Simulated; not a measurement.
## Molecular dynamics of ZrH₂Cl₃OF (part 1 of 3)

System: ZrH₂Cl₃OF.
Method: RHF/def2-SVP.

It belongs to a series of runs on one base structure; here: dynamics from the highest image of the converged band. Figures and captions count atoms from 1; the log counts them from 0 in places.

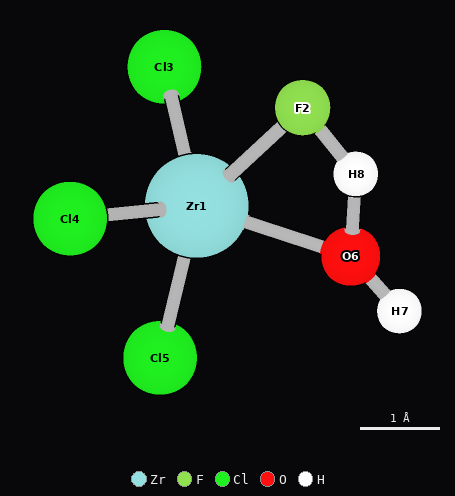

*The structure as given in the input (ball-and-stick view, seen at a tilt; atoms are numbered from 1 in the order of the input). Sticks mark near contacts.*

## The input
```yaml
crystal:
  periodic: [false, false, false]
  atoms:
    - { symbol: Zr, position_ang: [-0.362566, 0.050123, -0.210513] }
    - { symbol: F, position_ang: [-0.471994, 0.881884, 1.82616] }
    - { symbol: Cl, position_ang: [1.876891, -0.634965, 0.079948] }
    - { symbol: Cl, position_ang: [-0.586311, 2.178369, -1.204779] }
    - { symbol: Cl, position_ang: [-1.122823, -1.400483, -1.927803] }
    - { symbol: O, position_ang: [-1.831193, -0.63634, 1.093241] }
    - { symbol: H, position_ang: [-2.558674, -1.23448, 1.171057] }
    - { symbol: H, position_ang: [-1.309332, 0.166191, 1.85589] }
basis:
  gaussian: { orbitals: def2-SVP }
hamiltonian:
  xc: hf
md:
  timestep: 0.5
  n_steps: 200
  ensemble: nve
  temperature: 100.0
  initial_velocities: maxwell_boltzmann
  seed: 6735
```

Hardware: 2 threads of AMD EPYC (Zen 5), 32 GiB of memory available, shared host.

Launch command:
```bash
dft run input.yaml --threads 2 --pin off --max-ram 3072MiB --backend cpu --events-out ev --progress --plain --runs-dir out
```

## Output
```
Engine: dft, x86_64-unknown-linux-gnu
Functional definition: HF
  exchange = exact_x
  correlation = 0
1254 factors; integrals over basis functions are off by at most 3.0e-4 eV
mean field evaluation 1: about -43540.2118 eV, gradient 4.4e1 eV
mean field evaluation 2: about -43540.3176 eV, gradient 4.4e1 eV
mean field evaluation 4: about -43544.7637 eV, gradient 2.5e0 eV
mean field evaluation 8: about -43544.8041 eV, gradient 8.0e-2 eV
mean field -43544.80412207 eV, -1600.2420357579 hartree, gradient 3.8e-5 eV, S^2 0.000000; 0 other end points of the search recorded, 0 dependent functions left out
the calculation of the forces begins
reference -43544.80412207 eV, -1600.2420357579 hartree; 41, 41 occupied and 82, 82 virtual orbitals, 1254 factors
md step     0: t =     0.00 fs  T =   100.0 K  F+E_penalty+E_count = -43544.80412207 eV  E_kin = 0.077556 eV  conserved = -43544.72656607 eV  (37 SCF iters)
these checks for a lower state are left out or cut short: starts, cluster_reference, orbital_swaps, neighbouring_geometries, increment
1254 factors; integrals over basis functions are off by at most 3.0e-4 eV
mean field evaluation 16: about -43544.8028 eV, gradient 1.3e-3 eV
mean field -43544.80280254 eV, -1600.2419872658 hartree, gradient 7.9e-6 eV, S^2 0.000000; 0 other end points of the search recorded, 0 dependent functions left out
the calculation of the forces begins
reference -43544.80280254 eV, -1600.2419872658 hartree; 41, 41 occupied and 82, 82 virtual orbitals, 1254 factors
md step     1: t =     0.50 fs  T =    98.3 K  F+E_penalty+E_count = -43544.80280254 eV  E_kin = 0.076270 eV  conserved = -43544.72653218 eV  (40 SCF iters)
[... from here on the SCF iterations and repeated set-up lines of each step are left out, up to the last step ...]
md step     2: t =     1.00 fs  T =    94.3 K  F+E_penalty+E_count = -43544.79954430 eV  E_kin = 0.073114 eV  conserved = -43544.72643055 eV  (40 SCF iters)
md step     3: t =     1.50 fs  T =    89.8 K  F+E_penalty+E_count = -43544.79593447 eV  E_kin = 0.069609 eV  conserved = -43544.72632558 eV  (40 SCF iters)
md step     4: t =     2.00 fs  T =    86.8 K  F+E_penalty+E_count = -43544.79359398 eV  E_kin = 0.067304 eV  conserved = -43544.72628958 eV  (40 SCF iters)
md step     5: t =     2.50 fs  T =    86.1 K  F+E_penalty+E_count = -43544.79309033 eV  E_kin = 0.066744 eV  conserved = -43544.72634670 eV  (40 SCF iters)
md step     6: t =     3.00 fs  T =    86.5 K  F+E_penalty+E_count = -43544.79357688 eV  E_kin = 0.067124 eV  conserved = -43544.72645297 eV  (39 SCF iters)
md step     7: t =     3.50 fs  T =    86.3 K  F+E_penalty+E_count = -43544.79344934 eV  E_kin = 0.066917 eV  conserved = -43544.72653259 eV  (39 SCF iters)
md step     8: t =     4.00 fs  T =    83.8 K  F+E_penalty+E_count = -43544.79148949 eV  E_kin = 0.064955 eV  conserved = -43544.72653467 eV  (39 SCF iters)
md step     9: t =     4.50 fs  T =    78.9 K  F+E_penalty+E_count = -43544.78765345 eV  E_kin = 0.061192 eV  conserved = -43544.72646185 eV  (39 SCF iters)
md step    10: t =     5.00 fs  T =    73.1 K  F+E_penalty+E_count = -43544.78305423 eV  E_kin = 0.056696 eV  conserved = -43544.72635865 eV  (40 SCF iters)
md step    11: t =     5.50 fs  T =    68.3 K  F+E_penalty+E_count = -43544.77928775 eV  E_kin = 0.053007 eV  conserved = -43544.72628054 eV  (39 SCF iters)
md step    12: t =     6.00 fs  T =    66.2 K  F+E_penalty+E_count = -43544.77757032 eV  E_kin = 0.051304 eV  conserved = -43544.72626606 eV  (39 SCF iters)
md step    13: t =     6.50 fs  T =    66.8 K  F+E_penalty+E_count = -43544.77812969 eV  E_kin = 0.051808 eV  conserved = -43544.72632177 eV  (39 SCF iters)
md step    14: t =     7.00 fs  T =    69.2 K  F+E_penalty+E_count = -43544.78010155 eV  E_kin = 0.053681 eV  conserved = -43544.72642014 eV  (39 SCF iters)
md step    15: t =     7.50 fs  T =    71.5 K  F+E_penalty+E_count = -43544.78197075 eV  E_kin = 0.055462 eV  conserved = -43544.72650841 eV  (39 SCF iters)
md step    16: t =     8.00 fs  T =    72.0 K  F+E_penalty+E_count = -43544.78239170 eV  E_kin = 0.055858 eV  conserved = -43544.72653367 eV  (40 SCF iters)
md step    17: t =     8.50 fs  T =    70.3 K  F+E_penalty+E_count = -43544.78100201 eV  E_kin = 0.054528 eV  conserved = -43544.72647410 eV  (39 SCF iters)
md step    18: t =     9.00 fs  T =    67.5 K  F+E_penalty+E_count = -43544.77873741 eV  E_kin = 0.052376 eV  conserved = -43544.72636144 eV  (61 SCF iters)
md step    19: t =     9.50 fs  T =    65.8 K  F+E_penalty+E_count = -43544.77732719 eV  E_kin = 0.051059 eV  conserved = -43544.72626860 eV  (39 SCF iters)
md step    20: t =    10.00 fs  T =    67.0 K  F+E_penalty+E_count = -43544.77818553 eV  E_kin = 0.051927 eV  conserved = -43544.72625882 eV  (39 SCF iters)
md step    21: t =    10.50 fs  T =    71.1 K  F+E_penalty+E_count = -43544.78146415 eV  E_kin = 0.055129 eV  conserved = -43544.72633508 eV  (39 SCF iters)
md step    22: t =    11.00 fs  T =    76.8 K  F+E_penalty+E_count = -43544.78600715 eV  E_kin = 0.059569 eV  conserved = -43544.72643832 eV  (39 SCF iters)
md step    23: t =    11.50 fs  T =    82.2 K  F+E_penalty+E_count = -43544.79023436 eV  E_kin = 0.063738 eV  conserved = -43544.72649605 eV  (40 SCF iters)
md step    24: t =    12.00 fs  T =    86.1 K  F+E_penalty+E_count = -43544.79324204 eV  E_kin = 0.066768 eV  conserved = -43544.72647419 eV  (39 SCF iters)
md step    25: t =    12.50 fs  T =    88.9 K  F+E_penalty+E_count = -43544.79534182 eV  E_kin = 0.068950 eV  conserved = -43544.72639193 eV  (39 SCF iters)
md step    26: t =    13.00 fs  T =    92.2 K  F+E_penalty+E_count = -43544.79778871 eV  E_kin = 0.071488 eV  conserved = -43544.72630075 eV  (39 SCF iters)
md step    27: t =    13.50 fs  T =    97.7 K  F+E_penalty+E_count = -43544.80199466 eV  E_kin = 0.075742 eV  conserved = -43544.72625231 eV  (39 SCF iters)
md step    28: t =    14.00 fs  T =   106.3 K  F+E_penalty+E_count = -43544.80871985 eV  E_kin = 0.082445 eV  conserved = -43544.72627454 eV  (39 SCF iters)
md step    29: t =    14.50 fs  T =   117.7 K  F+E_penalty+E_count = -43544.81762967 eV  E_kin = 0.091269 eV  conserved = -43544.72636076 eV  (39 SCF iters)
md step    30: t =    15.00 fs  T =   130.1 K  F+E_penalty+E_count = -43544.82739868 eV  E_kin = 0.100927 eV  conserved = -43544.72647184 eV  (39 SCF iters)
md step    31: t =    15.50 fs  T =   141.6 K  F+E_penalty+E_count = -43544.83633087 eV  E_kin = 0.109781 eV  conserved = -43544.72655006 eV  (39 SCF iters)
md step    32: t =    16.00 fs  T =   150.5 K  F+E_penalty+E_count = -43544.84325557 eV  E_kin = 0.116708 eV  conserved = -43544.72654733 eV  (40 SCF iters)
md step    33: t =    16.50 fs  T =   157.0 K  F+E_penalty+E_count = -43544.84825533 eV  E_kin = 0.121798 eV  conserved = -43544.72645755 eV  (39 SCF iters)
md step    34: t =    17.00 fs  T =   163.0 K  F+E_penalty+E_count = -43544.85273309 eV  E_kin = 0.126401 eV  conserved = -43544.72633174 eV  (39 SCF iters)
md step    35: t =    17.50 fs  T =   170.7 K  F+E_penalty+E_count = -43544.85861740 eV  E_kin = 0.132365 eV  conserved = -43544.72625247 eV  (39 SCF iters)
md step    36: t =    18.00 fs  T =   181.6 K  F+E_penalty+E_count = -43544.86711362 eV  E_kin = 0.140838 eV  conserved = -43544.72627546 eV  (39 SCF iters)
md step    37: t =    18.50 fs  T =   195.3 K  F+E_penalty+E_count = -43544.87787081 eV  E_kin = 0.151485 eV  conserved = -43544.72638606 eV  (39 SCF iters)
md step    38: t =    19.00 fs  T =   209.8 K  F+E_penalty+E_count = -43544.88920093 eV  E_kin = 0.162689 eV  conserved = -43544.72651195 eV  (39 SCF iters)
md step    39: t =    19.50 fs  T =   222.5 K  F+E_penalty+E_count = -43544.89916493 eV  E_kin = 0.172586 eV  conserved = -43544.72657894 eV  (39 SCF iters)
md step    40: t =    20.00 fs  T =   232.3 K  F+E_penalty+E_count = -43544.90670712 eV  E_kin = 0.180149 eV  conserved = -43544.72655788 eV  (40 SCF iters)
md step    41: t =    20.50 fs  T =   239.4 K  F+E_penalty+E_count = -43544.91212275 eV  E_kin = 0.185651 eV  conserved = -43544.72647208 eV  (40 SCF iters)
md step    42: t =    21.00 fs  T =   245.4 K  F+E_penalty+E_count = -43544.91672140 eV  E_kin = 0.190348 eV  conserved = -43544.72637323 eV  (39 SCF iters)
md step    43: t =    21.50 fs  T =   252.4 K  F+E_penalty+E_count = -43544.92203049 eV  E_kin = 0.195719 eV  conserved = -43544.72631159 eV  (39 SCF iters)
md step    44: t =    22.00 fs  T =   261.3 K  F+E_penalty+E_count = -43544.92900555 eV  E_kin = 0.202691 eV  conserved = -43544.72631468 eV  (39 SCF iters)
md step    45: t =    22.50 fs  T =   272.3 K  F+E_penalty+E_count = -43544.93759368 eV  E_kin = 0.211216 eV  conserved = -43544.72637807 eV  (40 SCF iters)
md step    46: t =    23.00 fs  T =   284.1 K  F+E_penalty+E_count = -43544.94680520 eV  E_kin = 0.220338 eV  conserved = -43544.72646761 eV  (39 SCF iters)
md step    47: t =    23.50 fs  T =   294.9 K  F+E_penalty+E_count = -43544.95525639 eV  E_kin = 0.228723 eV  conserved = -43544.72653328 eV  (40 SCF iters)
md step    48: t =    24.00 fs  T =   303.5 K  F+E_penalty+E_count = -43544.96194857 eV  E_kin = 0.235413 eV  conserved = -43544.72653528 eV  (39 SCF iters)
md step    49: t =    24.50 fs  T =   310.0 K  F+E_penalty+E_count = -43544.96687282 eV  E_kin = 0.240401 eV  conserved = -43544.72647175 eV  (39 SCF iters)
md step    50: t =    25.00 fs  T =   315.4 K  F+E_penalty+E_count = -43544.97102318 eV  E_kin = 0.244637 eV  conserved = -43544.72638652 eV  (61 SCF iters)
md step    51: t =    25.50 fs  T =   321.5 K  F+E_penalty+E_count = -43544.97572054 eV  E_kin = 0.249379 eV  conserved = -43544.72634121 eV  (40 SCF iters)
md step    52: t =    26.00 fs  T =   329.2 K  F+E_penalty+E_count = -43544.98168416 eV  E_kin = 0.255318 eV  conserved = -43544.72636621 eV  (40 SCF iters)
md step    53: t =    26.50 fs  T =   338.0 K  F+E_penalty+E_count = -43544.98857150 eV  E_kin = 0.262135 eV  conserved = -43544.72643629 eV  (40 SCF iters)
md step    54: t =    27.00 fs  T =   346.6 K  F+E_penalty+E_count = -43544.99534028 eV  E_kin = 0.268844 eV  conserved = -43544.72649618 eV  (40 SCF iters)
md step    55: t =    27.50 fs  T =   354.0 K  F+E_penalty+E_count = -43545.00107049 eV  E_kin = 0.274563 eV  conserved = -43544.72650729 eV  (40 SCF iters)
md step    56: t =    28.00 fs  T =   359.9 K  F+E_penalty+E_count = -43545.00556038 eV  E_kin = 0.279089 eV  conserved = -43544.72647133 eV  (40 SCF iters)
md step    57: t =    28.50 fs  T =   364.8 K  F+E_penalty+E_count = -43545.00933177 eV  E_kin = 0.282914 eV  conserved = -43544.72641769 eV  (40 SCF iters)
md step    58: t =    29.00 fs  T =   369.8 K  F+E_penalty+E_count = -43545.01319972 eV  E_kin = 0.286821 eV  conserved = -43544.72637832 eV  (40 SCF iters)
md step    59: t =    29.50 fs  T =   375.7 K  F+E_penalty+E_count = -43545.01777310 eV  E_kin = 0.291401 eV  conserved = -43544.72637242 eV  (40 SCF iters)
md step    60: t =    30.00 fs  T =   382.6 K  F+E_penalty+E_count = -43545.02314113 eV  E_kin = 0.296738 eV  conserved = -43544.72640285 eV  (39 SCF iters)
md step    61: t =    30.50 fs  T =   389.9 K  F+E_penalty+E_count = -43545.02882682 eV  E_kin = 0.302371 eV  conserved = -43544.72645590 eV  (40 SCF iters)
md step    62: t =    31.00 fs  T =   396.5 K  F+E_penalty+E_count = -43545.03400725 eV  E_kin = 0.307503 eV  conserved = -43544.72650462 eV  (39 SCF iters)
md step    63: t =    31.50 fs  T =   401.5 K  F+E_penalty+E_count = -43545.03794389 eV  E_kin = 0.311426 eV  conserved = -43544.72651785 eV  (39 SCF iters)
md step    64: t =    32.00 fs  T =   404.8 K  F+E_penalty+E_count = -43545.04046128 eV  E_kin = 0.313982 eV  conserved = -43544.72647937 eV  (39 SCF iters)
md step    65: t =    32.50 fs  T =   407.1 K  F+E_penalty+E_count = -43545.04217558 eV  E_kin = 0.315768 eV  conserved = -43544.72640717 eV  (40 SCF iters)
md step    66: t =    33.00 fs  T =   409.8 K  F+E_penalty+E_count = -43545.04419762 eV  E_kin = 0.317846 eV  conserved = -43544.72635166 eV  (40 SCF iters)
md step    67: t =    33.50 fs  T =   413.9 K  F+E_penalty+E_count = -43545.04736617 eV  E_kin = 0.321006 eV  conserved = -43544.72636062 eV  (40 SCF iters)
md step    68: t =    34.00 fs  T =   419.2 K  F+E_penalty+E_count = -43545.05154277 eV  E_kin = 0.325108 eV  conserved = -43544.72643519 eV  (39 SCF iters)
md step    69: t =    34.50 fs  T =   424.3 K  F+E_penalty+E_count = -43545.05560669 eV  E_kin = 0.329085 eV  conserved = -43544.72652178 eV  (40 SCF iters)
md step    70: t =    35.00 fs  T =   427.7 K  F+E_penalty+E_count = -43545.05824706 eV  E_kin = 0.331690 eV  conserved = -43544.72655708 eV  (40 SCF iters)
md step    71: t =    35.50 fs  T =   428.6 K  F+E_penalty+E_count = -43545.05890819 eV  E_kin = 0.332388 eV  conserved = -43544.72652039 eV  (40 SCF iters)
md step    72: t =    36.00 fs  T =   427.7 K  F+E_penalty+E_count = -43545.05811520 eV  E_kin = 0.331670 eV  conserved = -43544.72644471 eV  (40 SCF iters)
md step    73: t =    36.50 fs  T =   426.3 K  F+E_penalty+E_count = -43545.05700212 eV  E_kin = 0.330619 eV  conserved = -43544.72638276 eV  (39 SCF iters)
md step    74: t =    37.00 fs  T =   425.7 K  F+E_penalty+E_count = -43545.05652641 eV  E_kin = 0.330160 eV  conserved = -43544.72636660 eV  (40 SCF iters)
md step    75: t =    37.50 fs  T =   426.2 K  F+E_penalty+E_count = -43545.05696155 eV  E_kin = 0.330565 eV  conserved = -43544.72639606 eV  (39 SCF iters)
md step    76: t =    38.00 fs  T =   427.3 K  F+E_penalty+E_count = -43545.05787361 eV  E_kin = 0.331423 eV  conserved = -43544.72645080 eV  (40 SCF iters)
md step    77: t =    38.50 fs  T =   428.0 K  F+E_penalty+E_count = -43545.05842516 eV  E_kin = 0.331920 eV  conserved = -43544.72650535 eV  (40 SCF iters)
md step    78: t =    39.00 fs  T =   427.1 K  F+E_penalty+E_count = -43545.05778390 eV  E_kin = 0.331249 eV  conserved = -43544.72653473 eV  (40 SCF iters)
md step    79: t =    39.50 fs  T =   424.2 K  F+E_penalty+E_count = -43545.05552006 eV  E_kin = 0.329000 eV  conserved = -43544.72652037 eV  (39 SCF iters)
md step    80: t =    40.00 fs  T =   419.6 K  F+E_penalty+E_count = -43545.05189094 eV  E_kin = 0.325429 eV  conserved = -43544.72646150 eV  (40 SCF iters)
md step    81: t =    40.50 fs  T =   414.5 K  F+E_penalty+E_count = -43545.04782887 eV  E_kin = 0.321442 eV  conserved = -43544.72638685 eV  (63 SCF iters)
md step    82: t =    41.00 fs  T =   410.2 K  F+E_penalty+E_count = -43545.04447502 eV  E_kin = 0.318128 eV  conserved = -43544.72634692 eV  (40 SCF iters)
md step    83: t =    41.50 fs  T =   407.5 K  F+E_penalty+E_count = -43545.04241454 eV  E_kin = 0.316037 eV  conserved = -43544.72637742 eV  (40 SCF iters)
md step    84: t =    42.00 fs  T =   405.8 K  F+E_penalty+E_count = -43545.04116773 eV  E_kin = 0.314707 eV  conserved = -43544.72646074 eV  (39 SCF iters)
md step    85: t =    42.50 fs  T =   403.5 K  F+E_penalty+E_count = -43545.03946526 eV  E_kin = 0.312931 eV  conserved = -43544.72653417 eV  (39 SCF iters)
md step    86: t =    43.00 fs  T =   399.2 K  F+E_penalty+E_count = -43545.03618176 eV  E_kin = 0.309639 eV  conserved = -43544.72654279 eV  (39 SCF iters)
md step    87: t =    43.50 fs  T =   392.8 K  F+E_penalty+E_count = -43545.03115688 eV  E_kin = 0.304671 eV  conserved = -43544.72648555 eV  (40 SCF iters)
md step    88: t =    44.00 fs  T =   385.3 K  F+E_penalty+E_count = -43545.02523004 eV  E_kin = 0.298821 eV  conserved = -43544.72640857 eV  (40 SCF iters)
md step    89: t =    44.50 fs  T =   378.1 K  F+E_penalty+E_count = -43545.01956862 eV  E_kin = 0.293208 eV  conserved = -43544.72636066 eV  (40 SCF iters)
md step    90: t =    45.00 fs  T =   372.1 K  F+E_penalty+E_count = -43545.01493473 eV  E_kin = 0.288576 eV  conserved = -43544.72635827 eV  (39 SCF iters)
md step    91: t =    45.50 fs  T =   367.5 K  F+E_penalty+E_count = -43545.01140406 eV  E_kin = 0.285015 eV  conserved = -43544.72638896 eV  (39 SCF iters)
md step    92: t =    46.00 fs  T =   363.7 K  F+E_penalty+E_count = -43545.00852707 eV  E_kin = 0.282095 eV  conserved = -43544.72643187 eV  (40 SCF iters)
md step    93: t =    46.50 fs  T =   360.0 K  F+E_penalty+E_count = -43545.00564745 eV  E_kin = 0.279178 eV  conserved = -43544.72646949 eV  (40 SCF iters)
md step    94: t =    47.00 fs  T =   355.5 K  F+E_penalty+E_count = -43545.00219443 eV  E_kin = 0.275708 eV  conserved = -43544.72648606 eV  (40 SCF iters)
md step    95: t =    47.50 fs  T =   350.0 K  F+E_penalty+E_count = -43544.99794189 eV  E_kin = 0.271474 eV  conserved = -43544.72646771 eV  (40 SCF iters)
md step    96: t =    48.00 fs  T =   344.0 K  F+E_penalty+E_count = -43544.99320564 eV  E_kin = 0.266790 eV  conserved = -43544.72641551 eV  (40 SCF iters)
md step    97: t =    48.50 fs  T =   338.4 K  F+E_penalty+E_count = -43544.98880032 eV  E_kin = 0.262444 eV  conserved = -43544.72635679 eV  (40 SCF iters)
md step    98: t =    49.00 fs  T =   334.3 K  F+E_penalty+E_count = -43544.98560793 eV  E_kin = 0.259274 eV  conserved = -43544.72633438 eV  (40 SCF iters)
md step    99: t =    49.50 fs  T =   332.1 K  F+E_penalty+E_count = -43544.98394308 eV  E_kin = 0.257573 eV  conserved = -43544.72637026 eV  (40 SCF iters)
md step   100: t =    50.00 fs  T =   331.1 K  F+E_penalty+E_count = -43544.98324552 eV  E_kin = 0.256807 eV  conserved = -43544.72643884 eV  (40 SCF iters)
md step   101: t =    50.50 fs  T =   330.1 K  F+E_penalty+E_count = -43544.98246822 eV  E_kin = 0.255982 eV  conserved = -43544.72648610 eV  (40 SCF iters)
md step   102: t =    51.00 fs  T =   328.0 K  F+E_penalty+E_count = -43544.98087197 eV  E_kin = 0.254392 eV  conserved = -43544.72648036 eV  (40 SCF iters)
md step   103: t =    51.50 fs  T =   325.0 K  F+E_penalty+E_count = -43544.97850661 eV  E_kin = 0.252070 eV  conserved = -43544.72643639 eV  (39 SCF iters)
md step   104: t =    52.00 fs  T =   321.9 K  F+E_penalty+E_count = -43544.97601597 eV  E_kin = 0.249624 eV  conserved = -43544.72639184 eV  (40 SCF iters)
md step   105: t =    52.50 fs  T =   319.4 K  F+E_penalty+E_count = -43544.97408881 eV  E_kin = 0.247719 eV  conserved = -43544.72637029 eV  (39 SCF iters)
md step   106: t =    53.00 fs  T =   318.1 K  F+E_penalty+E_count = -43544.97308875 eV  E_kin = 0.246717 eV  conserved = -43544.72637146 eV  (40 SCF iters)
md step   107: t =    53.50 fs  T =   318.0 K  F+E_penalty+E_count = -43544.97302485 eV  E_kin = 0.246638 eV  conserved = -43544.72638717 eV  (40 SCF iters)
```

Timing: the run behind this (8 atoms in its input) took 3.1 min of wall time on 2 threads of AMD EPYC 9R45 (Zen 5). The machine was shared with other jobs. The program was a development build.
